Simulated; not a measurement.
Nudged elastic band of C2H7BO2

- system: C2H7BO2
- method: RKS PBE-D4/def2-SVP

One setting was made poor on purpose. It belongs to a series of runs on one base structure; here: band between the two ends. Figures and captions count atoms from 1; the log counts them from 0 in places.

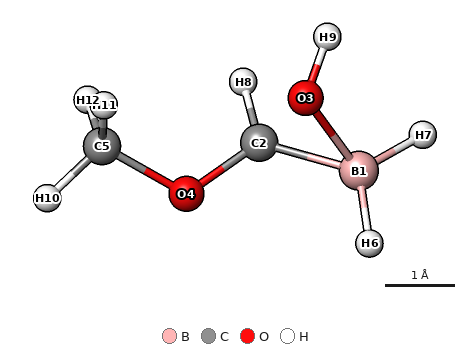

Figure 1. The structure as given in the input (ball-and-stick view, seen on its broad side; atoms are numbered from 1 in the order of the input). Bond lengths as drawn: B–C 1.56 Å, B–H 1.21 to 1.22 Å, B–O 1.64 Å, C–H 1.11 Å, C–O 1.34 to 1.43 Å and H–O 0.98 Å.

## Summary

| quantity | value |
| --- | --- |
| outcome | converged |
| barrier, forward | 0.462 eV |
| barrier, backward | 0.480 eV |
| hardware | 2 threads of AMD EPYC (Zen 3), 24 GiB of memory available, shared host |
| wall time | 4.1 min (CPU time 8 min) |
| peak memory | 0.16 GiB |

## Remarks

A deliberately poor setting: straight start. The order of the saddle point was not checked.

## Input file
```yaml
crystal:
  periodic: [false, false, false]
  atoms:
    - { symbol: B, position_ang: [-1.461152, 0.729246, 0.921425] }
    - { symbol: C, position_ang: [-0.497857, 0.22601, -0.20352] }
    - { symbol: O, position_ang: [-0.598989, -0.628424, 1.228314] }
    - { symbol: O, position_ang: [0.732703, 0.720543, -0.361626] }
    - { symbol: C, position_ang: [1.708472, -0.165315, -0.91108] }
    - { symbol: H, position_ang: [-1.081357, 1.641731, 1.627854] }
    - { symbol: H, position_ang: [-2.653897, 0.493085, 0.811028] }
    - { symbol: H, position_ang: [-0.794886, -0.518587, -0.976739] }
    - { symbol: H, position_ang: [-1.191423, -1.389133, 1.060888] }
    - { symbol: H, position_ang: [2.605727, 0.436659, -1.144989] }
    - { symbol: H, position_ang: [1.974812, -0.953241, -0.174856] }
    - { symbol: H, position_ang: [1.334747, -0.647875, -1.842498] }
basis:
  gaussian: { orbitals: def2-SVP }
hamiltonian:
  xc: pbe
  dispersion: d4
neb:
  order_check: false
  images: 9
  f_tol: 0.05
  max_iterations: 60
  initial_path: linear
  final_atoms:
    - { symbol: B, position_ang: [-0.82519565, 1.07134247, 0.44024628] }
    - { symbol: C, position_ang: [-1.07057855, -0.4658518, 0.26722681] }
    - { symbol: O, position_ang: [-0.4423093, -1.37651531, 1.03854809] }
    - { symbol: O, position_ang: [-0.05177777, 0.35291356, -0.7820389] }
    - { symbol: C, position_ang: [1.34491714, 0.10274958, -0.63795018] }
    - { symbol: H, position_ang: [-0.05677878, 1.40806611, 1.32740763] }
    - { symbol: H, position_ang: [-1.6550047, 1.8609604, 0.02675043] }
    - { symbol: H, position_ang: [-1.81576921, -0.87977121, -0.43935796] }
    - { symbol: H, position_ang: [-0.48228961, -2.25832294, 0.61623005] }
    - { symbol: H, position_ang: [1.8808774, 1.07242067, -0.63847178] }
    - { symbol: H, position_ang: [1.56551868, -0.42969962, 0.31177233] }
    - { symbol: H, position_ang: [1.68529035, -0.51359291, -1.4961618] }
```

Run as:
```bash
dft run input.yaml --threads 2 --pin off --max-ram 3072MiB --backend cpu --events-out ev --progress --plain --runs-dir out
```

## Output
```
Engine: dft, x86_64-unknown-linux-gnu
Functional definition: PBE
  parameter kappa = 0.804
  parameter beta = 0.06672455060314922
  exchange = pbe_x(kappa = kappa, mu = beta*pi^2/3)
  correlation = pbe_c(beta = beta)
1162 factors; their error is unknown
mean field evaluation 1: about -6936.7666 eV, gradient 5.3e1 eV
mean field evaluation 2: about -6929.0960 eV, gradient 8.1e1 eV
mean field evaluation 4: about -6943.4849 eV, gradient 5.9e0 eV
mean field evaluation 8: about -6943.5637 eV, gradient 2.2e-1 eV
mean field evaluation 16: about -6943.5179 eV, gradient 3.0e-4 eV
mean field -6943.51794839 eV, -255.1695781178 hartree, gradient 4.8e-5 eV, S^2 0.000000; 0 other end points of the search recorded, 0 dependent functions left out
the calculation of the forces begins
reference -6943.51798410 eV, -255.1695794301 hartree; 20, 20 occupied and 85, 85 virtual orbitals, 1162 factors
1162 factors; their error is unknown
mean field evaluation 32: about -6943.5219 eV, gradient 1.6e-3 eV
mean field -6943.52185682 eV, -255.1697217500 hartree, gradient 4.6e-5 eV, S^2 0.000000; 0 other end points of the search recorded, 0 dependent functions left out
[... from here on the field's lines of each further geometry are left out, up to the last ...]
NEB iter   1: max|band force component| = 1.217e1 eV/Å  barrier→ = 4.0469 eV  barrier← = 4.0646 eV  Δτ_max = 0.1993 Å  (306 SCF iters)
NEB iter   2: max|band force component| = 3.275e0 eV/Å  barrier→ = 1.3705 eV  barrier← = 1.3882 eV  Δτ_max = 0.1952 Å  (271 SCF iters)
NEB iter   3: max|band force component| = 1.825e0 eV/Å  barrier→ = 0.7434 eV  barrier← = 0.7611 eV  Δτ_max = 0.1999 Å  (269 SCF iters)
NEB iter   4: max|band force component| = 8.942e-1 eV/Å  barrier→ = 0.5640 eV  barrier← = 0.5816 eV  Δτ_max = 0.1626 Å  (272 SCF iters)
NEB iter   5: max|band force component| = 5.799e-1 eV/Å  barrier→ = 0.5413 eV  barrier← = 0.5590 eV  Δτ_max = 0.1513 Å  (270 SCF iters)
NEB iter   6: max|band force component| = 6.567e-1 eV/Å  barrier→ = 0.5031 eV  barrier← = 0.5207 eV  Δτ_max = 0.0766 Å  (267 SCF iters)
NEB iter   7: max|band force component| = 4.618e-1 eV/Å  barrier→ = 0.4843 eV  barrier← = 0.5020 eV  CI = image 5  Δτ_max = 0.0768 Å  (271 SCF iters)
NEB iter   8: max|band force component| = 3.471e-1 eV/Å  barrier→ = 0.4686 eV  barrier← = 0.4863 eV  CI = image 5  Δτ_max = 0.0768 Å  (272 SCF iters)
NEB iter   9: max|band force component| = 1.182e-1 eV/Å  barrier→ = 0.4627 eV  barrier← = 0.4804 eV  CI = image 5  Δτ_max = 0.1282 Å  (256 SCF iters)
NEB iter  10: max|band force component| = 1.578e-1 eV/Å  barrier→ = 0.4613 eV  barrier← = 0.4790 eV  CI = image 5  Δτ_max = 0.0642 Å  (265 SCF iters)
NEB iter  11: max|band force component| = 1.512e-1 eV/Å  barrier→ = 0.4630 eV  barrier← = 0.4807 eV  CI = image 5  Δτ_max = 0.0641 Å  (268 SCF iters)
NEB iter  12: max|band force component| = 1.152e-1 eV/Å  barrier→ = 0.4626 eV  barrier← = 0.4803 eV  CI = image 5  Δτ_max = 0.0643 Å  (268 SCF iters)
NEB iter  13: max|band force component| = 1.748e-1 eV/Å  barrier→ = 0.4625 eV  barrier← = 0.4802 eV  CI = image 5  Δτ_max = 0.0321 Å  (261 SCF iters)
NEB iter  14: max|band force component| = 6.678e-2 eV/Å  barrier→ = 0.4624 eV  barrier← = 0.4801 eV  CI = image 5  Δτ_max = 0.0643 Å  (253 SCF iters)
NEB iter  15: max|band force component| = 5.393e-2 eV/Å  barrier→ = 0.4623 eV  barrier← = 0.4800 eV  CI = image 5  Δτ_max = 0.0643 Å  (234 SCF iters)
NEB iter  16: max|band force component| = 6.630e-2 eV/Å  barrier→ = 0.4622 eV  barrier← = 0.4799 eV  CI = image 5  Δτ_max = 0.0321 Å  (253 SCF iters)
NEB iter  17: max|band force component| = 6.013e-2 eV/Å  barrier→ = 0.4622 eV  barrier← = 0.4799 eV  CI = image 5  Δτ_max = 0.0642 Å  (237 SCF iters)
NEB iter  18: max|band force component| = 6.833e-2 eV/Å  barrier→ = 0.4622 eV  barrier← = 0.4799 eV  CI = image 5  Δτ_max = 0.0642 Å  (236 SCF iters)
NEB iter  19: max|band force component| = 9.883e-2 eV/Å  barrier→ = 0.4622 eV  barrier← = 0.4799 eV  CI = image 5  Δτ_max = 0.0643 Å  (236 SCF iters)
NEB iter  20: max|band force component| = 9.838e-2 eV/Å  barrier→ = 0.4622 eV  barrier← = 0.4799 eV  CI = image 5  Δτ_max = 0.0595 Å  (234 SCF iters)
the calculation of the forces begins
reference -6943.47784972 eV, -255.1681045189 hartree; 20, 20 occupied and 85, 85 virtual orbitals, 1162 factors
1162 factors; their error is unknown
mean field -6943.05403776 eV, -255.1525297168 hartree, gradient 1.4e-5 eV, S^2 0.000000; 1 other end points of the search recorded, 0 dependent functions left out
the calculation of the forces begins
reference -6943.05407320 eV, -255.1525310189 hartree; 20, 20 occupied and 85, 85 virtual orbitals, 1162 factors
NEB iter  21: max|band force component| = 4.164e-2 eV/Å  barrier→ = 0.4622 eV  barrier← = 0.4799 eV  CI = image 5  Δτ_max = 0.0000 Å  (493 SCF iters)
```

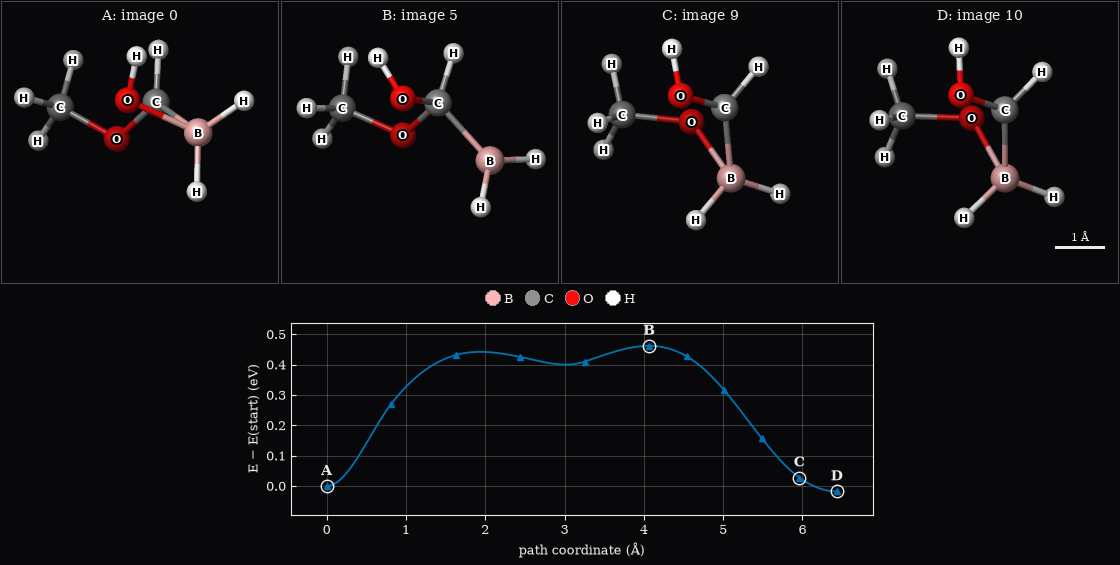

Figure 2. Images of the last band (counted from 0; ball-and-stick, seen at a tilt) above the energy along the path; the line is a cubic interpolation that uses the forces. The highest image is number 5, 0.462 eV above the start and 0.480 eV above the end (the climbing image); the end lies 0.018 eV below the start. The path is 6.43 Å long. The band converged in 21 iterations.

```
Total energy: -6943.24725130 eV, -255.1596301833 hartree
Atom 0 at    -1.425696     1.055010     0.786190 Å, force    -0.002071    -0.002661     0.000155 eV/Å
Atom 1 at    -0.725756    -0.232340     0.183033 Å, force    -0.001004     0.000050     0.001540 eV/Å
Atom 2 at    -0.353877    -1.175364     1.152477 Å, force     0.000138     0.000143    -0.000725 eV/Å
Atom 3 at     0.353426     0.602871    -0.269897 Å, force    -0.001138     0.000509     0.000348 eV/Å
Atom 4 at     1.471424    -0.048521    -0.840330 Å, force     0.001245     0.000196    -0.000529 eV/Å
Atom 5 at    -1.177736     1.355818     1.934756 Å, force     0.001216     0.000891    -0.000508 eV/Å
Atom 6 at    -2.133604     1.752741     0.088729 Å, force     0.001139     0.000831    -0.000424 eV/Å
Atom 7 at    -1.194579    -0.734611    -0.702060 Å, force     0.000065     0.000202     0.000028 eV/Å
Atom 8 at    -0.079188    -1.994116     0.700222 Å, force     0.000069    -0.000081     0.000206 eV/Å
Atom 9 at     2.199364     0.730741    -1.136243 Å, force     0.000216    -0.000228     0.000032 eV/Å
Atom 10 at     1.961810    -0.735699    -0.113923 Å, force    -0.000015    -0.000146    -0.000084 eV/Å
Atom 11 at     1.181313    -0.631830    -1.748752 Å, force     0.000140     0.000295    -0.000038 eV/Å
Dipole moment:     0.185124    -0.440949    -0.359321 e Å
this run last wrote the band of iteration 21 to [file]
```

## The last band as extended XYZ (Å, eV, eV/Å)
```
12
Properties=species:S:1:pos:R:3:forces:R:3 image=0 energy=-6943.70938
B    -1.4612    0.7292    0.9214   -0.0144   0.0005   0.0058
C    -0.4979    0.2260   -0.2035   -0.0054   0.0016   0.0043
O    -0.5990   -0.6284    1.2283    0.0033  -0.0049   0.0001
O     0.7327    0.7205   -0.3616    0.0062   0.0021  -0.0011
C     1.7085   -0.1653   -0.9111    0.0060  -0.0020  -0.0031
H    -1.0814    1.6417    1.6279    0.0018   0.0000  -0.0032
H    -2.6539    0.4931    0.8110    0.0023   0.0020  -0.0013
H    -0.7949   -0.5186   -0.9767   -0.0023  -0.0009  -0.0014
H    -1.1914   -1.3891    1.0609    0.0001   0.0012   0.0008
H     2.6057    0.4367   -1.1450    0.0013   0.0000  -0.0005
H     1.9748   -0.9532   -0.1749    0.0004   0.0003   0.0002
H     1.3347   -0.6479   -1.8425    0.0007   0.0001  -0.0005
12
Properties=species:S:1:pos:R:3:forces:R:3 image=1 energy=-6943.43913
B    -1.5524    0.9165    0.8058   -0.0019  -0.0621   0.0558
C    -0.4866    0.0917    0.0223    0.0300   0.0659  -0.0770
O    -0.4883   -0.7396    1.2652   -0.0306   0.0862  -0.0292
O     0.7315    0.6672   -0.2287    0.0231   0.0249  -0.0374
C     1.6528   -0.1585   -0.9180    0.0382  -0.0110  -0.0077
H    -1.1728    1.7008    1.6480    0.0154  -0.0048  -0.0073
H    -2.7321    0.7776    0.5509   -0.0311  -0.1670   0.1354
H    -0.8246   -0.5615   -0.8180    0.0274   0.0320  -0.0570
H    -0.7786   -1.6462    1.0376   -0.1649   0.0912   0.0197
H     2.5392    0.4614   -1.1476    0.0459  -0.0267  -0.0089
H     1.9723   -1.0330   -0.3079    0.0081  -0.0026   0.0196
H     1.2165   -0.5315   -1.8753    0.0404  -0.0260  -0.0061
12
Properties=species:S:1:pos:R:3:forces:R:3 image=2 energy=-6943.27783
B    -1.5519    1.0325    0.7403   -0.0191  -0.0342   0.0426
C    -0.5389   -0.0557    0.1938    0.0133   0.0164  -0.0168
O    -0.4167   -0.9547    1.3041   -0.0038   0.0302  -0.0172
O     0.6560    0.6126   -0.1240    0.0064   0.0113  -0.0100
C     1.5714   -0.1244   -0.9106    0.0120  -0.0054  -0.0015
H    -1.1953    1.7002    1.6878    0.0052   0.0146  -0.0097
H    -2.6604    1.1718    0.2612   -0.0247  -0.0214   0.0243
H    -0.8948   -0.6282   -0.7015    0.0043   0.0134  -0.0119
H    -0.3886   -1.8700    0.9690   -0.0209   0.0051  -0.0061
H     2.4268    0.5402   -1.1383    0.0140  -0.0122  -0.0029
H     1.9561   -1.0219   -0.3740    0.0017  -0.0051   0.0101
H     1.1131   -0.4578   -1.8735    0.0115  -0.0127  -0.0011
12
Properties=species:S:1:pos:R:3:forces:R:3 image=3 energy=-6943.28376
B    -1.4691    1.0566    0.6883    0.0347  -0.0089   0.0064
C    -0.6197   -0.2250    0.3051   -0.0178  -0.0341  -0.0328
O    -0.4868   -1.1378    1.3604    0.0190   0.0131   0.0053
O     0.5729    0.5226    0.0174   -0.0139   0.0138   0.0360
C     1.4768   -0.0544   -0.9086   -0.0178  -0.0017  -0.0046
H    -1.2004    1.6129    1.7320   -0.0251  -0.0038   0.0103
H    -2.3186    1.5039   -0.0580    0.0493   0.0134  -0.0340
H    -0.9392   -0.7448   -0.6342    0.0011  -0.0100   0.0113
H    -0.1497   -1.9813    1.0052    0.0025  -0.0017   0.0149
H     2.2755    0.6853   -1.1107   -0.0109   0.0074   0.0026
H     1.9518   -0.9722   -0.4895   -0.0078  -0.0003  -0.0105
H     0.9834   -0.3210   -1.8732   -0.0132   0.0128  -0.0050
12
Properties=species:S:1:pos:R:3:forces:R:3 image=4 energy=-6943.29928
B    -1.3124    1.0683    0.6692    0.0246   0.0202  -0.0160
C    -0.7410   -0.3524    0.3006    0.0069  -0.0065  -0.0055
O    -0.5567   -1.2964    1.2958   -0.0460  -0.0457   0.0475
O     0.4301    0.4773    0.0525    0.0347  -0.0406   0.0530
C     1.4191    0.0228   -0.8606    0.0042   0.0248   0.0264
H    -1.1062    1.4926    1.7874   -0.0044   0.0226  -0.0272
H    -1.9300    1.7162   -0.1525    0.0187  -0.0256  -0.0389
H    -1.0634   -0.8076   -0.6681    0.0406  -0.0027   0.0021
H    -0.1514   -2.0894    0.8967   -0.0270  -0.0214   0.0396
H     2.0180    0.8898   -1.1996   -0.0246   0.0286   0.0044
H     2.0964   -0.6915   -0.3398    0.0213  -0.0166  -0.0698
H     0.9744   -0.4848   -1.7475   -0.0491   0.0630  -0.0156
12
Properties=species:S:1:pos:R:3:forces:R:3 image=5 energy=-6943.24722
B    -1.4257    1.0550    0.7862   -0.0021  -0.0027   0.0002
C    -0.7258   -0.2323    0.1830   -0.0010   0.0001   0.0015
O    -0.3539   -1.1754    1.1525    0.0001   0.0001  -0.0007
O     0.3534    0.6029   -0.2699   -0.0011   0.0005   0.0003
C     1.4714   -0.0485   -0.8403    0.0012   0.0002  -0.0005
H    -1.1777    1.3558    1.9348    0.0012   0.0009  -0.0005
H    -2.1336    1.7527    0.0887    0.0011   0.0008  -0.0004
H    -1.1946   -0.7346   -0.7021    0.0001   0.0002   0.0000
H    -0.0792   -1.9941    0.7002    0.0001  -0.0001   0.0002
H     2.1994    0.7307   -1.1362    0.0002  -0.0002   0.0000
H     1.9618   -0.7357   -0.1139    0.0000  -0.0001  -0.0001
H     1.1813   -0.6318   -1.7488    0.0001   0.0003   0.0000
12
Properties=species:S:1:pos:R:3:forces:R:3 image=6 energy=-6943.28199
B    -1.3177    1.0576    0.7730    0.0337   0.0019  -0.0076
C    -0.8133   -0.3033    0.1570   -0.0281  -0.0226  -0.0073
O    -0.3268   -1.2186    1.0880    0.0119  -0.0101  -0.0150
O     0.2088    0.5804   -0.4054   -0.0485  -0.0085  -0.0473
C     1.4407   -0.0044   -0.7947   -0.0116   0.0130   0.0131
H    -0.9934    1.3315    1.9094    0.0612  -0.0009  -0.0137
H    -2.0125    1.8018    0.1114    0.0382   0.0136   0.0017
H    -1.3432   -0.8054   -0.6869   -0.0490  -0.0285   0.0095
H    -0.0827   -2.0405    0.6242    0.0023  -0.0125  -0.0164
H     2.1426    0.8128   -1.0470   -0.0208   0.0252   0.0244
H     1.8862   -0.6313    0.0087   -0.0241   0.0368   0.0422
H     1.2882   -0.6360   -1.7035    0.0347  -0.0074   0.0165
12
Properties=species:S:1:pos:R:3:forces:R:3 image=7 energy=-6943.39365
B    -1.1764    1.0569    0.7195    0.0901   0.0020  -0.0400
C    -0.8971   -0.3816    0.1611   -0.0544  -0.0492   0.0020
O    -0.3228   -1.2751    1.0426    0.0029  -0.0325  -0.0236
O     0.0879    0.5456   -0.4978   -0.0792  -0.0258  -0.0626
C     1.4004    0.0522   -0.7465   -0.0265   0.0348   0.0320
H    -0.7672    1.3258    1.8314    0.1468   0.0046  -0.0585
H    -1.9154    1.8106    0.1174    0.0633   0.0051  -0.0060
H    -1.4721   -0.8676   -0.6557   -0.0840  -0.0453   0.0235
H    -0.0994   -2.0975    0.5681   -0.0102  -0.0352  -0.0279
H     2.0649    0.9094   -0.9640   -0.0505   0.0601   0.0526
H     1.8112   -0.5298    0.1059   -0.0490   0.0675   0.0684
H     1.3628   -0.6042   -1.6479    0.0507   0.0138   0.0400
12
Properties=species:S:1:pos:R:3:forces:R:3 image=8 energy=-6943.55190
B    -1.0467    1.0432    0.6486    0.0903  -0.0056  -0.0553
C    -0.9657   -0.4510    0.1870   -0.0495  -0.0445   0.0154
O    -0.3215   -1.3358    1.0070   -0.0033  -0.0389  -0.0215
O    -0.0039    0.5049   -0.5842   -0.0612  -0.0307  -0.0605
C     1.3617    0.1122   -0.7050   -0.0262   0.0376   0.0310
H    -0.5265    1.3223    1.7133    0.1665   0.0040  -0.0875
H    -1.8511    1.7974    0.1339    0.0480  -0.0052   0.0023
H    -1.5881   -0.9164   -0.6028   -0.0811  -0.0337   0.0364
H    -0.1363   -2.1620    0.5206   -0.0307  -0.0440  -0.0276
H     1.9779    1.0133   -0.8846   -0.0566   0.0662   0.0578
H     1.7348   -0.4258    0.1915   -0.0545   0.0692   0.0656
H     1.4424   -0.5574   -1.5912    0.0583   0.0256   0.0439
12
Properties=species:S:1:pos:R:3:forces:R:3 image=9 energy=-6943.68145
B    -0.9513    1.0167    0.5830    0.0420  -0.0084  -0.0309
C    -1.0088   -0.5070    0.2242   -0.0199  -0.0195   0.0138
O    -0.3167   -1.3997    0.9768   -0.0023  -0.0260  -0.0115
O    -0.0674    0.4512   -0.6788   -0.0248  -0.0243  -0.0405
C     1.3306    0.1721   -0.6757   -0.0122   0.0217   0.0144
H    -0.2905    1.3200    1.5620    0.1007   0.0021  -0.0668
H    -1.8097    1.7722    0.1648    0.0215  -0.0061   0.0080
H    -1.6914   -0.9505   -0.5264   -0.0452  -0.0119   0.0310
H    -0.2054   -2.2370    0.4850   -0.0354  -0.0310  -0.0128
H     1.8810    1.1237   -0.8055   -0.0373   0.0417   0.0362
H     1.6580   -0.3222    0.2628   -0.0340   0.0400   0.0338
H     1.5484   -0.4948   -1.5380    0.0468   0.0216   0.0253
12
Properties=species:S:1:pos:R:3:forces:R:3 image=10 energy=-6943.72707
B    -0.8773    0.9975    0.5083    0.0007   0.0009   0.0002
C    -1.0299   -0.5446    0.2805   -0.0008  -0.0019  -0.0004
O    -0.3201   -1.4416    0.9951    0.0007   0.0002   0.0014
O    -0.0999    0.3784   -0.7648   -0.0018   0.0007  -0.0001
C     1.3138    0.2140   -0.6729    0.0025   0.0009   0.0030
H    -0.1034    1.3489    1.3849    0.0009   0.0001   0.0000
H    -1.7687    1.7469    0.1522    0.0002   0.0000  -0.0009
H    -1.7698   -0.9785   -0.4196   -0.0007   0.0005  -0.0006
H    -0.3176   -2.3072    0.5387    0.0009  -0.0006   0.0001
H     1.7866    1.2157   -0.6502   -0.0011  -0.0020  -0.0002
H     1.5986   -0.3392    0.2474   -0.0021  -0.0001  -0.0031
H     1.6646   -0.3454   -1.5653    0.0006   0.0011   0.0006
```
